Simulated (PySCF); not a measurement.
## Two runs on C6H13NO

System: C6H13NO.
Method of run 1: GIAO PBE0/def2-TZVP NMR shielding, non-relativistic, gas phase (PySCF 2.14.0).

The geometry comes from this level: PBE0-D3(BJ)/def2-SVP. Text and figures count atoms from 1; the logs count them from 0 in places.

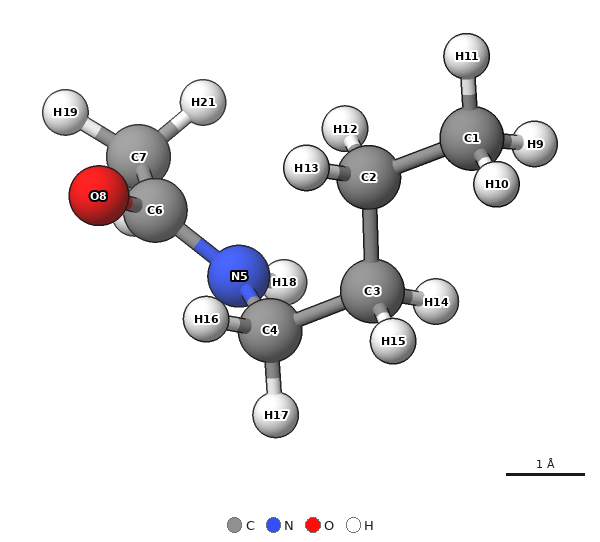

The input geometry (ball-and-stick view, seen at a tilt; atoms are numbered from 1 in the order of the input). Bond lengths as drawn: C–C 1.51 to 1.52 Å, C–H 1.10 to 1.11 Å, C–N 1.36 to 1.44 Å, C–O 1.21 Å and H–N 1.01 Å.

### The input, run 1
```
{"job": {"kind": "nmr", "xc": "PBE0", "basis": "def2-TZVP", "pop": true}, "charge": 0, "multiplicity": 1}
C     -2.879447    -0.854367     0.088956
C     -1.493353    -0.320433     0.410460
C     -1.192014     1.013095    -0.258203
C      0.206303     1.545750     0.032822
N      1.261130     0.688487    -0.450320
C      2.071755    -0.023582     0.384856
C      3.069460    -0.919242    -0.318101
O      1.997164     0.051029     1.595150
H     -3.006985    -1.012446    -0.994560
H     -3.665448    -0.152482     0.411973
H     -3.068532    -1.816313     0.589137
H     -0.730998    -1.056455     0.102395
H     -1.372099    -0.211666     1.501741
H     -1.331630     0.918878    -1.351937
H     -1.924673     1.771110     0.070760
H      0.364179     1.627641     1.118588
H      0.322910     2.556473    -0.394915
H      1.352304     0.549754    -1.448166
H      3.734854    -1.359472     0.433039
H      3.665785    -0.355303    -1.051634
H      2.549575    -1.728388    -0.854758
```

The first line tells a small driver script what to run in PySCF; the rest is the geometry in Å.

Hardware: 1 CPU thread, shared host.

### Output (run 1)
```
coarse grid: 16728 points
cycle   1  E = -366.0197683359  dE =  8.800e-01  |g| = 8.978e-01  |ddm| = 3.183e+00
cycle   2  E = -365.4975732018  dE =  5.222e-01  |g| = 1.849e+00  |ddm| = 4.670e+00
cycle   3  E = -366.1752353659  dE = -6.777e-01  |g| = 2.427e-01  |ddm| = 4.059e+00
cycle   4  E = -366.1872033421  dE = -1.197e-02  |g| = 8.592e-02  |ddm| = 2.248e-01
cycle   5  E = -366.1886798620  dE = -1.477e-03  |g| = 2.329e-02  |ddm| = 7.102e-02
cycle   6  E = -366.1887894712  dE = -1.096e-04  |g| = 6.402e-03  |ddm| = 1.768e-02
cycle   7  E = -366.1887977104  dE = -8.239e-06  |g| = 1.440e-03  |ddm| = 6.108e-03
final grid: 159288 points
cycle   8  E = -366.1716703379  dE = -8.937e-05  |g| = 1.358e-02  |ddm| = 9.006e-02
cycle   9  E = -366.1715950445  dE =  7.529e-05  |g| = 2.398e-02  |ddm| = 2.588e-02
cycle  10  E = -366.1717061370  dE = -1.111e-04  |g| = 3.439e-03  |ddm| = 2.016e-02
cycle  11  E = -366.1717085721  dE = -2.435e-06  |g| = 3.189e-04  |ddm| = 3.189e-03
cycle  12  E = -366.1717085938  dE = -2.163e-08  |g| = 1.344e-04  |ddm| = 4.099e-04
cycle  13  E = -366.1717085978  dE = -4.055e-09  |g| = 3.315e-05  |ddm| = 1.539e-04
cycle  14  E = -366.1717085981  dE = -2.333e-10  |g| = 8.538e-06  |ddm| = 3.410e-05
converged SCF energy = -366.1717085981

GIAO shielding tensors (ppm)
atom      isotropic    diamagn.    paramagn.     s11        s22        s33       span
  0 C      170.531     241.537     -71.006    159.684    163.318    188.590     28.906
  1 C      163.642     246.713     -83.071    150.037    168.486    172.403     22.366
  2 C      148.933     245.271     -96.338    134.811    144.872    167.116     32.305
  3 C      147.638     243.082     -95.444    118.853    157.765    166.295     47.442
  4 N      133.359     321.759    -188.400     37.651    149.792    212.634    174.982
  5 C       17.187     245.765    -228.578    -71.203     25.068     97.697    168.900
  6 C      163.877     248.799     -84.922    137.526    158.570    195.536     58.010
  7 O      -78.088     401.545    -479.633   -396.705   -179.781    342.220    738.925
  8 H       30.836      29.015       1.821     26.870     29.035     36.602      9.733
  9 H       30.670      28.280       2.390     26.708     28.674     36.629      9.921
 10 H       30.308      28.432       1.875     25.873     27.830     37.220     11.347
 11 H       30.090      34.353      -4.264     24.374     31.179     34.717     10.343
 12 H       30.253      32.892      -2.640     25.039     30.692     35.028      9.989
 13 H       30.429      32.624      -2.195     26.356     30.493     34.439      8.083
 14 H       30.137      31.430      -1.293     25.944     29.468     34.997      9.053
 15 H       27.163      31.250      -4.088     23.374     27.564     30.550      7.176
 16 H       28.887      29.883      -0.996     22.577     28.505     35.579     13.001
 17 H       27.283      35.101      -7.818     22.116     29.011     30.723      8.607
 18 H       29.783      28.664       1.119     26.078     28.447     34.824      8.746
 19 H       29.728      28.747       0.981     26.032     29.080     34.073      8.041
 20 H       29.635      30.703      -1.068     26.229     29.313     33.362      7.133
```

For run 2 the input was changed thus:
```diff
-"basis": "def2-TZVP"
+"basis": "def2-SVP"
```

Predict how the results change.

The total energy of run 2 is 249.5 kcal/mol higher, which measures the change of settings and not a stability. The HOMO goes from −7.20 to −7.04 eV. The LUMO goes from 0.69 to 1.02 eV. The dipole moment goes from 3.59 to 3.53 D. Of all shieldings, the largest change is that of O8, by +19.7 ppm. The number of SCF iterations is the same. The basis functions go from 326 to 177.

### Output (run 2)
```
coarse grid: 16728 points
cycle   1  E = -365.5554292867  dE =  8.399e-01  |g| = 8.591e-01  |ddm| = 4.480e+00
cycle   2  E = -365.0551184466  dE =  5.003e-01  |g| = 1.782e+00  |ddm| = 3.601e+00
cycle   3  E = -365.7070696185  dE = -6.520e-01  |g| = 2.131e-01  |ddm| = 2.824e+00
cycle   4  E = -365.7167996307  dE = -9.730e-03  |g| = 7.661e-02  |ddm| = 2.616e-01
cycle   5  E = -365.7180398637  dE = -1.240e-03  |g| = 1.967e-02  |ddm| = 7.329e-02
cycle   6  E = -365.7181239535  dE = -8.409e-05  |g| = 5.243e-03  |ddm| = 1.982e-02
cycle   7  E = -365.7181297186  dE = -5.765e-06  |g| = 1.245e-03  |ddm| = 5.579e-03
final grid: 159288 points
cycle   8  E = -365.7740291734  dE = -2.567e-05  |g| = 1.331e-02  |ddm| = 3.652e-02
cycle   9  E = -365.7739497820  dE =  7.939e-05  |g| = 2.386e-02  |ddm| = 3.438e-02
cycle  10  E = -365.7740667844  dE = -1.170e-04  |g| = 3.134e-03  |ddm| = 2.458e-02
cycle  11  E = -365.7740690122  dE = -2.228e-06  |g| = 1.806e-04  |ddm| = 3.263e-03
cycle  12  E = -365.7740690186  dE = -6.384e-09  |g| = 9.025e-05  |ddm| = 3.249e-04
cycle  13  E = -365.7740690205  dE = -1.926e-09  |g| = 2.015e-05  |ddm| = 1.128e-04
cycle  14  E = -365.7740690206  dE = -8.254e-11  |g| = 6.721e-06  |ddm| = 2.693e-05
converged SCF energy = -365.7740690206

GIAO shielding tensors (ppm)
atom      isotropic    diamagn.    paramagn.     s11        s22        s33       span
  0 C      178.287     242.549     -64.261    168.510    172.332    194.021     25.511
  1 C      173.349     248.259     -74.911    160.790    176.800    182.456     21.666
  2 C      159.441     248.240     -88.799    146.205    155.579    176.538     30.333
  3 C      157.811     247.376     -89.564    130.230    168.333    174.871     44.641
  4 N      150.559     328.159    -177.601     62.856    165.575    223.245    160.389
  5 C       33.517     253.304    -219.787    -49.487     41.533    108.505    157.992
  6 C      172.625     250.683     -78.058    147.346    169.282    201.247     53.900
  7 O      -58.415     398.109    -456.524   -378.950   -155.764    359.469    738.419
  8 H       30.757      29.709       1.048     26.628     28.981     36.663     10.034
  9 H       30.596      27.837       2.760     26.489     28.601     36.698     10.209
 10 H       30.306      28.169       2.137     25.772     27.753     37.392     11.619
 11 H       30.142      36.635      -6.493     24.221     31.208     34.997     10.775
 12 H       30.263      33.591      -3.328     24.907     30.564     35.318     10.411
 13 H       30.478      33.908      -3.430     26.380     30.348     34.706      8.326
 14 H       30.239      31.367      -1.128     25.946     29.314     35.457      9.511
 15 H       27.341      32.772      -5.431     23.411     27.559     31.052      7.641
 16 H       28.987      29.707      -0.720     22.530     28.390     36.040     13.511
 17 H       27.653      37.520      -9.866     21.876     30.044     31.040      9.164
 18 H       29.880      27.220       2.660     26.036     28.203     35.401      9.365
 19 H       29.740      28.068       1.672     25.928     29.024     34.268      8.340
 20 H       29.606      32.168      -2.562     26.070     29.218     33.531      7.461
```

### The two runs side by side

| quantity | run 1 | run 2 |
| --- | --- | --- |
| outcome | converged | converged |
| total energy (hartree) | −366.171709 | −365.774069 |
| HOMO (eV) | −7.20 | −7.04 |
| LUMO (eV) | 0.69 | 1.02 |
| dipole moment (D) | 3.59 | 3.53 |
| shielding of C2 (ppm) | 163.6 | 173.3 |
| shielding of C3 (ppm) | 148.9 | 159.4 |
| shielding of C4 (ppm) | 147.6 | 157.8 |
| shielding of N5 (ppm) | 133.4 | 150.6 |
| shielding of C6 (ppm) | 17.2 | 33.5 |
| shielding of C7 (ppm) | 163.9 | 172.6 |
| shielding of O8 (ppm) | −78.1 | −58.4 |
| SCF iterations | 14 | 14 |
| basis functions | 326 | 177 |
| wall time (shared host) | 73 s | 24 s |
